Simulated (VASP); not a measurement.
## How biaxial strain in the (110) plane changes InAs (F-43m)

Wanted: the response of InAs to biaxial strain in the (110) plane, as a table, with a fit that predicts a row left out.

Calculated with VASP 6.6.1; PBEsol; plane waves and PAW (In_d, As), in the first sound run; inputs show where later runs differ.

### 1. The structure

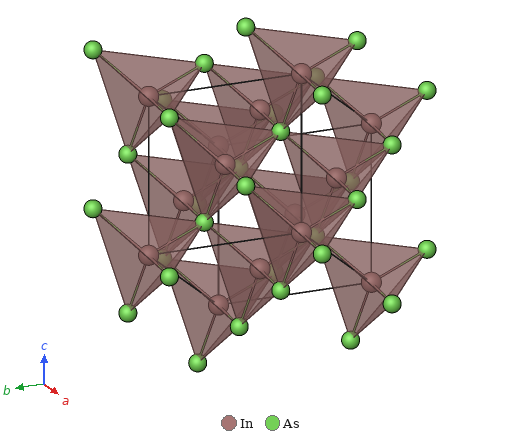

The cell as given, from a free direction (indium brown, arsenic green). This picture shows the conventional cell, with its axes. Some periodic images of atoms are drawn too.

Coordinates:

```
In As
1.0
     0.00000    3.02900    3.02900
     3.02900    0.00000    3.02900
     3.02900    3.02900    0.00000
In As
1 1
Direct
  0.00000 0.00000 0.00000
  0.25000 0.25000 0.25000
```

### 2. Relax the crystal, PBEsol

The series starts from the cell that this level prefers, so that zero strain is near zero stress.

This step took 2 runs in a row; the last is shown.

Level: PBEsol; plane waves and PAW (In_d, As).

Input file INCAR:

```
SYSTEM = InAs
PREC = Accurate
ENCUT = 450
EDIFF = 1E-07
NELM = 120
ISMEAR = 0
SIGMA = 0.02
LREAL = .FALSE.
ALGO = Normal
GGA = PS
NBANDS = 15
LASPH = .TRUE.
LORBIT = 11
LWAVE = .FALSE.
LCHARG = .FALSE.
KPAR = 16
IBRION = 2
NSW = 40
ISIF = 3
EDIFFG = -0.005
POTIM = 0.4
```

Input file POSCAR:

```
InAs
1.0
    0.0000000000      3.0456045434      3.0456045434
    3.0456045434      0.0000000000      3.0456045434
    3.0456045434      3.0456045434      0.0000000000
In As
1 1
Direct
    0.0000000000      0.0000000000      0.0000000000
    0.2500000000      0.2500000000      0.2500000000
```

Input file KPOINTS:

```
Automatic mesh
0
Gamma
9 9 9
0 0 0
```

Potentials, in the order of the species: In_d and As (PBE family, release 64).

Started as:

```
$ mpirun -np 16 vasp_std
```

What it wrote:

```text
[banner, memory and clock lines left out]
running   16 mpi-ranks, on    1 nodes
[...]
|                                                                             |
|           W    W    AA    RRRRR   N    N  II  N    N   GGGG   !!!           |
|           W    W   A  A   R    R  NN   N  II  NN   N  G    G  !!!           |
|           W    W  A    A  R    R  N N  N  II  N N  N  G       !!!           |
|           W WW W  AAAAAA  RRRRR   N  N N  II  N  N N  G  GGG   !            |
|           WW  WW  A    A  R   R   N   NN  II  N   NN  G    G                |
|           W    W  A    A  R    R  N    N  II  N    N   GGGG   !!!           |
|                                                                             |
|     For optimal performance we recommend to set                             |
|       NCORE = 2 up to number-of-cores-per-socket                            |
|     NCORE specifies how many cores store one orbital (NPAR=cpu/NCORE).      |
|     This setting can greatly improve the performance of VASP for DFT.       |
[...]
|     You enforced a specific xc type in the INCAR file but a different       |
|     [... a line on the potential file left out ...]
|     I HOPE YOU KNOW WHAT YOU ARE DOING!                                     |
|                                                                             |

 LDA part: xc-table for (Slater+PW92), standard interpolation
 POSCAR, INCAR and KPOINTS ok, starting setup
[...]
entering main loop
       N       E                     dE             d eps       ncg     rms          rms(c)
DAV:   1     0.105999339054E+03    0.10600E+03   -0.77527E+03  1050   0.116E+03
DAV:   2    -0.172912698464E+01   -0.10773E+03   -0.10374E+03  1127   0.283E+02
DAV:   3    -0.860209019906E+01   -0.68730E+01   -0.68405E+01  1372   0.745E+01
DAV:   4    -0.877300027279E+01   -0.17091E+00   -0.17088E+00  1349   0.133E+01
[...]
DAV:  12    -0.848898196080E+01    0.26914E-08   -0.57608E-06  1183   0.252E-02    0.840E-03
DAV:  13    -0.848898207492E+01   -0.11412E-06   -0.11745E-06  1407   0.598E-03    0.393E-03
DAV:  14    -0.848898201899E+01    0.55938E-07   -0.64297E-08   967   0.256E-03
   1 F= -.84889820E+01 E0= -.84889609E+01  d E =-.848898E+01
[...]
reached required accuracy - stopping structural energy minimisation
```

Wall time 5.4 s (16 MPI ranks of Intel Xeon Platinum 8488C (Sapphire Rapids), shared host); peak memory 3 GiB; 57 s of CPU time.

The logs omit lines about the potential files and the build; timing stands in the text.

Parts of OUTCAR (step 2):

```text
  Total        0.0020639      0.0020639      0.0020639      0.0000000      0.0000000      0.0000000
  in kB        0.0585247      0.0585247      0.0585247      0.0000000      0.0000000      0.0000000
  external PRESSURE =       0.0585247 kB  Pullay stress =       0.0000000 kB

 POSITION                                       TOTAL-FORCE (eV/Angst)
 -----------------------------------------------------------------------------------
      0.00000      0.00000      0.00000         0.000000      0.000000     -0.000000
      1.52280      1.52280      1.52280        -0.000000     -0.000000      0.000000
 -----------------------------------------------------------------------------------
    total drift:                                0.000000      0.000000      0.000000

  FREE ENERGIE OF THE ION-ELECTRON SYSTEM (eV)
  ---------------------------------------------------
  free  energy   TOTEN  =        -8.4889820190 eV

  energy  without entropy=       -8.4889396974  energy(sigma->0) =       -8.48896086

 reached required accuracy - stopping structural energy minimisation

[... 3 further parts left out ...]
[key lines of the parts left out:]
E-fermi :   4.1613
```

Read from the output:

- energy(sigma→0) of the program: -8.4890 eV
- stress, compression positive: 0.01 along [110], 0.01 across it (mean), GPa
- volume: 56.500 Å³
- ionic steps: 1

### 3. Strain along the normal, PBEsol

One member in full: the plane is strained by -1 %, and the strain along the normal is moved by secant steps until the normal stress is under 0.012 GPa or five steps are spent; the atoms relax at each step.

This step took 3 runs, each at a new trial strain with the atoms of the one before; the last is shown.

Level: PBEsol; plane waves and PAW (In_d, As); cell typed or built by script.

Changes to INCAR since step 2:

```diff
@@ -15,7 +15,7 @@
 LCHARG = .FALSE.
-KPAR = 16
-IBRION = 2
-NSW = 40
-ISIF = 3
-EDIFFG = -0.005
-POTIM = 0.4
+KPAR = 4
+IBRION = 1
+NSW = 25
+ISIF = 2
+EDIFFG = -0.004
+POTIM = 0.3
```

Input file POSCAR:

```
InAs
1.0
    0.0269143080      3.0420628060      3.0151484980
    3.0420628060      0.0269143080      3.0151484980
    3.0689771150      3.0689771150      0.0000000000
In As
1 1
Direct
    0.0015988859      0.0015988859      0.9984011141
    0.2484011141      0.2484011141      0.2515988859
```

KPOINTS is that of step 2.

Started as:

```
$ mpirun -np 4 vasp_std
```

What it wrote:

```text
[banner, memory and clock lines left out]
running    4 mpi-ranks, on    1 nodes
[...]
[... a notice as in an earlier step ...]

 LDA part: xc-table for (Slater+PW92), standard interpolation
 POSCAR, INCAR and KPOINTS ok, starting setup
[...]
entering main loop
       N       E                     dE             d eps       ncg     rms          rms(c)
DAV:   1     0.106935703415E+03    0.10694E+03   -0.77314E+03  3764   0.117E+03
DAV:   2    -0.150576029398E+01   -0.10844E+03   -0.10457E+03  4065   0.283E+02
DAV:   3    -0.859441129094E+01   -0.70887E+01   -0.70555E+01  4814   0.762E+01
DAV:   4    -0.877227202363E+01   -0.17786E+00   -0.17781E+00  4705   0.135E+01
[...]
DAV:  12    -0.848520310730E+01    0.47771E-07   -0.58672E-06  4366   0.280E-02    0.799E-03
DAV:  13    -0.848520320291E+01   -0.95612E-07   -0.12315E-06  5045   0.619E-03    0.349E-03
DAV:  14    -0.848520313611E+01    0.66796E-07   -0.63786E-08  3527   0.257E-03
   1 F= -.84852031E+01 E0= -.84851905E+01  d E =-.848520E+01
 BRION: g(F)=  0.175E-06 g(S)=  0.000E+00
 reached required accuracy - stopping structural energy minimisation
```

The job ended after 18 s (4 MPI ranks; peak memory 0.9 GiB).

From OUTCAR (step 3):

```text
  Total        0.2147701      0.2147701      0.3183243     -0.2126590     -0.0000000     -0.0000000
  in kB        6.1665654      6.1665654      9.1398546     -6.1059502     -0.0000000     -0.0000000
  external PRESSURE =       7.1576618 kB  Pullay stress =       0.0000000 kB

 POSITION                                       TOTAL-FORCE (eV/Angst)
 -----------------------------------------------------------------------------------
      3.06898      3.06898      0.00964         0.000000      0.000000     -0.001737
      1.53449      1.53449      1.49793        -0.000000     -0.000000      0.001737
 -----------------------------------------------------------------------------------
    total drift:                               -0.000000     -0.000000     -0.000313

  FREE ENERGIE OF THE ION-ELECTRON SYSTEM (eV)
  ---------------------------------------------------
  free  energy   TOTEN  =        -8.4852031361 eV

  energy  without entropy=       -8.4851778446  energy(sigma->0) =       -8.48519049

[... 1 part as in an earlier step ...]

[... 3 further parts left out ...]
[key lines of the parts left out:]
E-fermi :   4.3167
```

Read from the output:

* energy(sigma→0) of the program: -8.4852 eV
* stress, compression positive: 0.01 along [110], 1.07 across it (mean), GPa
* ionic steps: 1

### 4. Band edges, HSE06

Short lines in KPOINTS_OPT sample the zone centre along and across the axis, for masses, and the other valleys.

Level: HSE06; plane waves and PAW (In_d, As); cell typed or built by script.

Input file INCAR:

```
SYSTEM = InAs
PREC = Accurate
ENCUT = 450
EDIFF = 1E-06
NELM = 100
ISMEAR = 0
SIGMA = 0.02
LREAL = .FALSE.
ALGO = Normal
LHFCALC = .TRUE.
AEXX = 0.25
GGA = PE
HFSCREEN = 0.2
LASPH = .TRUE.
NBANDS = 14
PRECFOCK = Fast
LWAVE = .FALSE.
LCHARG = .FALSE.
KPAR = 4
```

POSCAR is that of step 3.

Input file KPOINTS:

```
Automatic mesh
0
Gamma
4 4 4
0 0 0
```

Input file KPOINTS_OPT:

```
Line mode
6
Line-mode
Reciprocal
  0.00000000   0.00000000   0.00000000
  0.01726906   0.01726906   0.03453813

  0.00000000   0.00000000   0.00000000
 -0.01696617   0.01696617   0.00000000

  0.31000000   0.31000000   0.00000000
  0.50000000   0.50000000   0.00000000

  0.00000000   0.31000000   0.31000000
  0.00000000   0.50000000   0.50000000

  0.45000000   0.45000000   0.45000000
  0.50000000   0.50000000   0.50000000

  0.45000000   0.00000000   0.00000000
  0.50000000   0.00000000   0.00000000

  0.42500000   0.42500000   0.00000000
  0.42521418   0.44920797   0.02442214

  0.50000000   0.50000000   0.50000000
  0.48303383   0.51696617   0.50000000
```

Started as:

```
$ mpirun -np 4 vasp_std
```

What it wrote:

```text
[banner, memory and clock lines left out]
running    4 mpi-ranks, on    1 nodes
[...]
LDA part: xc-table for (Slater+PW92), standard interpolation
 found WAVECAR, reading the header
 POSCAR, INCAR and KPOINTS ok, starting setup
[...]
reading WAVECAR
 the WAVECAR file was read successfully
 initial charge from wavefunction
 entering main loop
       N       E                     dE             d eps       ncg     rms          rms(c)
DAV:   1    -0.912369402191E+01   -0.91237E+01   -0.66943E-01   612   0.126E+01    0.347E+00
DAV:   2    -0.913574146273E+01   -0.12047E-01   -0.54469E-02   668   0.213E+00    0.395E+00
DAV:   3    -0.913346102940E+01    0.22804E-02   -0.33675E-03   724   0.853E-01    0.271E+00
DAV:   4    -0.913281134318E+01    0.64969E-03   -0.79026E-04   668   0.353E-01    0.172E+00
DAV:   5    -0.913267937060E+01    0.13197E-03   -0.20766E-04   600   0.161E-01    0.106E+00
DAV:   6    -0.913264464447E+01    0.34726E-04   -0.31347E-05   600   0.731E-02    0.648E-01
DAV:   7    -0.913263390294E+01    0.10742E-04   -0.73285E-06   570   0.346E-02    0.389E-01
DAV:   8    -0.913263173975E+01    0.21632E-05   -0.30090E-06   558   0.176E-02    0.234E-01
DAV:   9    -0.913263181985E+01   -0.80095E-07   -0.11110E-06   414   0.932E-03
   1 F= -.91326318E+01 E0= -.91326318E+01  d E =-.429791E-22
 Start KPOINTS_OPT (optional k-point list driver)
k-point batch [1-18\48]
       N       E                     dE             ncg
DAV:   1     0.453700380435E+03   -0.31187E+04      504
DAV:   2    -0.196297797064E+04   -0.24167E+04      504
DAV:   3    -0.215800735402E+04   -0.19503E+03      666
DAV:   4    -0.216664194847E+04   -0.86346E+01      612
DAV:   5    -0.216684867377E+04   -0.20673E+00      708
DAV:   6    -0.216685369386E+04   -0.50201E-02      678
DAV:   7    -0.216685378148E+04   -0.87626E-04      708
DAV:   8    -0.216685378277E+04   -0.12831E-05      492
DAV:   9    -0.216685378285E+04   -0.87056E-07      480
[...]
k-point batch [37-48\48]
       N       E                     dE             ncg
DAV:   1     0.286016595705E+04   -0.58683E+04      342
DAV:   2     0.130368372825E+04   -0.15565E+04      348
DAV:   3     0.118810749528E+04   -0.11558E+03      468
DAV:   4     0.118460350286E+04   -0.35040E+01      408
DAV:   5     0.118446155948E+04   -0.14194E+00      528
DAV:   6     0.118445703007E+04   -0.45294E-02      438
DAV:   7     0.118445695011E+04   -0.79959E-04      480
DAV:   8     0.118445694899E+04   -0.11160E-05      322
DAV:   9     0.118445694889E+04   -0.98594E-07      330
```

The job ended after 4.9 min (4 MPI ranks; peak memory 1.1 GiB).

OUTCAR, selected parts (step 4):

```text
  LATTYP: Found a body centered orthorhombic cell.
 ALAT       =     4.2640638984
 B/A-ratio  =     1.0178527250
 C/A-ratio  =     1.4142135624

 Subroutine GETGRP returns: Found  4 space group operations
 (whereof  4 operations were pure point group operations)

The static configuration has the point symmetry C_2v.

 Found     18 irreducible k-points:

   k-points           NKPTS =     18   k-points in BZ     NKDIM =     64   number of bands    NBANDS=     14

   dimension x,y,z NGX =    30 NGY =   30 NGZ =   30
   dimension x,y,z NGXF=    60 NGYF=   60 NGZF=   60

   ENCUT  =  450.0 eV  33.07 Ry    5.75 a.u.   7.41  7.41  7.51*2*pi/ulx,y,z

   NELECT =      18.0000    total number of electrons

  exchange ACFDT corr.  =         0.00000000  see jH, gK, PRB 81, 115126

 E-fermi :   4.1898

 k-point     1 :       0.0000    0.0000    0.0000
  band No.  band energies     occupation
    ...
      5     -12.0013      2.00000
      6      -8.9411      2.00000
      7       3.9338      2.00000
      8       4.0357      2.00000
      9       4.0589      2.00000
     10       4.5488      0.00000
     11       8.6163      0.00000
     12       8.6915      0.00000
     13       8.7942      0.00000
     14      12.4694      0.00000

 k-point     2 :       0.2500    0.0000    0.0000
  band No.  band energies     occupation
    ...
      5     -12.0004      2.00000
      6      -8.2842      2.00000
      7       0.1733      2.00000
      8       3.3189      2.00000
      9       3.4347      2.00000
     10       5.9222      0.00000
     11       9.3825      0.00000
     12       9.4687      0.00000
     13      10.0546      0.00000
     14      13.2362      0.00000

 POSITION                                       TOTAL-FORCE (eV/Angst)
 -----------------------------------------------------------------------------------
      3.06898      3.06898      0.00964         0.000000      0.000000     -0.016251
      1.53449      1.53449      1.49793        -0.000000     -0.000000      0.016251
 -----------------------------------------------------------------------------------
    total drift:                               -0.000002     -0.000002     -0.000423

  FREE ENERGIE OF THE ION-ELECTRON SYSTEM (eV)
  ---------------------------------------------------
  free  energy   TOTEN  =        -9.1326318198 eV

  energy  without entropy=       -9.1326318198  energy(sigma->0) =       -9.13263182

[... 1 part as in an earlier step ...]

[... 7 further parts left out ...]
```

Read from the output:

| Item | Value |
| --- | --- |
| energy(sigma→0) of the program | -9.1326 eV |

### 5. All members

Hybrid runs start from orbitals of a short PBEsol run, not shown.

The other members went through these steps as far as the tables show, with the same cutoff and, step by step, the same mesh; 43 runs are not shown, of which 1 ended short or failed. The session took 3.4 core hours (wall time by ranks) on a shared machine.

| in-plane strain (%) | strain along the normal (%) | in-plane stress, tension positive (GPa) | energy above the unstrained row (meV/atom) |
| --- | --- | --- | --- |
| -2.000 | 1.574 | -2.163 | 7.596 |
| -1.500 | 1.165 | -1.613 | 4.261 |
| -1.000 | 0.767 | -1.071 | 1.885 |
| -0.500 | 0.377 | -0.538 | 0.466 |
| 0 | 0.000 | -0.006 | 0.000 |
| 0.500 | -0.369 | 0.510 | 0.419 |
| 1.000 | -0.713 | 1.029 | 1.760 |
| 1.500 | -1.037 | 1.543 | 4.027 |
| 2.000 | -1.346 | 2.047 | 7.200 |

Slopes at zero strain, from cubics through all rows: strain ratio -0.743, stress over strain 105 GPa.

Band edges at HSE06, counted from the valence-band top at Γ, with one row partly withheld:

| in-plane strain (%) | gap (eV) | conduction band at Γ (eV) | Δ or X valley along z (eV) | Δ or X valley along x (eV) | L valley along [111] (eV) | L valley along [-111] (eV) | second valence level below the top (eV) | third valence level below the top (eV) |
| --- | --- | --- | --- | --- | --- | --- | --- | --- |
| -2.000 | 0.496 | 0.497 | 1.858 | 2.070 | 1.768 | 1.424 | 0.059 | 0.256 |
| -1.500 | ? | ? | 1.960 | 2.099 | 1.736 | 1.484 | 0.040 | 0.190 |
| -1.000 | 0.490 | 0.490 | 2.051 | 2.128 | 1.704 | 1.540 | 0.023 | 0.125 |
| -0.500 | 0.481 | 0.481 | 2.126 | 2.156 | 1.671 | 1.592 | 0.009 | 0.060 |
| 0 | 0.468 | 0.468 | 2.181 | 2.181 | 1.638 | 1.638 | 0.000 | 0.000 |
| 0.500 | 0.392 | 0.392 | 2.159 | 2.145 | 1.545 | 1.621 | 0.053 | 0.060 |
| 1.500 | 0.238 | 0.238 | 2.079 | 2.079 | 1.368 | 1.577 | 0.162 | 0.170 |
| 2.000 | 0.162 | 0.162 | 2.030 | 2.047 | 1.284 | 1.552 | 0.218 | 0.220 |

Conduction masses, in electron masses:

| in-plane strain (%) | conduction mass at Γ, across it | L [111] mass, longitudinal | L [111] mass, transverse along [1-10] |
| --- | --- | --- | --- |
| -2.000 | 0.035 | 2.046 | 0.118 |
| -1.500 | 0.033 | 2.004 | 0.118 |
| -1.000 | 0.032 | 1.989 | 0.118 |
| -0.500 | 0.031 | 1.947 | 0.117 |
| 0 | 0.029 | 1.880 | 0.117 |
| 0.500 | 0.028 | 1.856 | 0.116 |
| 1.500 | 0.025 | 1.796 | 0.115 |
| 2.000 | 0.024 | 1.800 | 0.114 |

### 6. A fit to the known rows

The quantity to fit is the conduction level at Γ above the mean of the three top valence levels at HSE06: 0.601, 0.539, 0.505, 0.468, 0.430, 0.348, 0.308 eV in the rows shown.

Fitting a parabola to the 7 known rows (e: strain in %) gives E = − 0.003379 e² − 0.07382 e + 0.4679 in eV; the residuals are 7.8e-4 eV r.m.s.

For the withheld row, e = -1.5, the fit gives 0.5711 eV.

### 7. Checking the prediction

The calculation gives 0.5716 eV, so the prediction is 0.0005 eV too low.

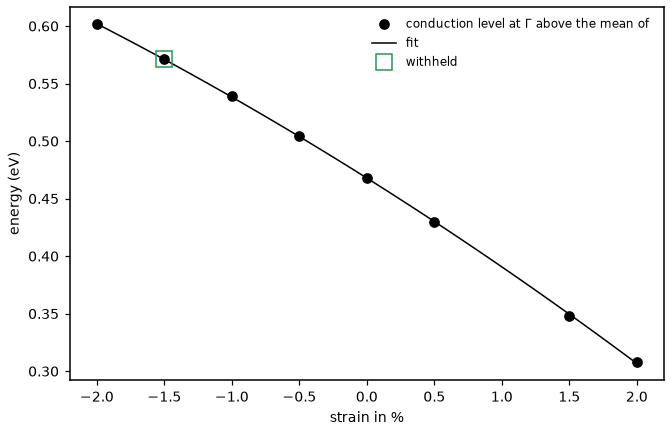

The rows, the fit and the withheld row.

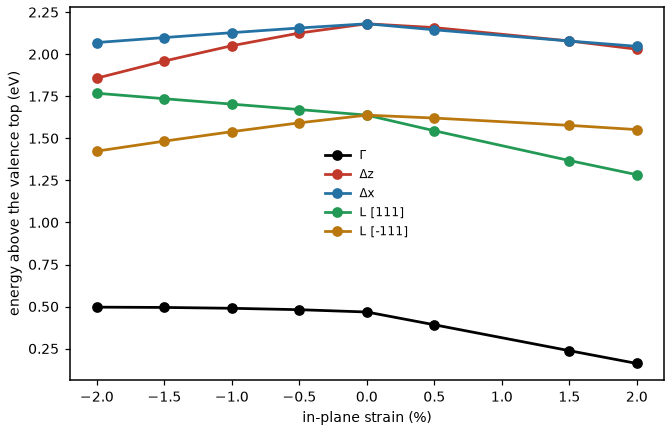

Conduction valleys at HSE06.

### 8. Summary of results

```
ratio of normal to in-plane strain                                                                      : -0.743
biaxial modulus                                                                                         : 105 GPa
gap of the unstrained cell, HSE06                                                                       : 0.47 eV
slope at zero strain of the conduction level at Γ above the mean of the three top valence levels, HSE06 : -74 meV per %
error of the predicted row                                                                              : -0.5 meV
```

As a check, the curvature of the energy gives 104 GPa for the same modulus (energy per volume = M × strain²), 1 % from the slope of the stress. At HSE06 the lowest conduction valley is Γ throughout, and the gap runs between 0.16 and 0.50 eV. The gap at PBEsol is under 0.05 eV in some or all rows and is left out; the elastic columns come from such cells and can be uneven. Hole masses are left out throughout, since the top bands are degenerate or cross in many series; of conduction masses, those of the Γ, L and (for Si and Ge under (001) strain) Δ valleys are kept where they change by under an eighth between rows. HSE06 ran on a coarser mesh than the semilocal levels. Spin-orbit coupling is left out at HSE06, so the valence splittings there lack it. Δ or X levels are the lowest on their line, refined by a parabola unless they lie at X; the gap is read from all points sampled and can differ from the lowest valley by some meV, or by tens of meV where strain moves the valence top off Γ. Temperature, zero-point motion and excitons are left out.

[Lines on the potential files, build, host, timing and source positions are cut from VASP's logs without a mark.]

[Logs are printed without paths, hosts, clocks, repeated set-up lines and the standing remarks that a program may print on its own settings, such as how far it seeks lower states.]

[Hosts, paths, dates, database ids (printed as entryN), source tags and the programs' standing remarks are cut or masked in the printed files.]

[In band tables of VASP the shares of atoms and orbitals are scaled to a sum of 1 inside the atoms' spheres.]
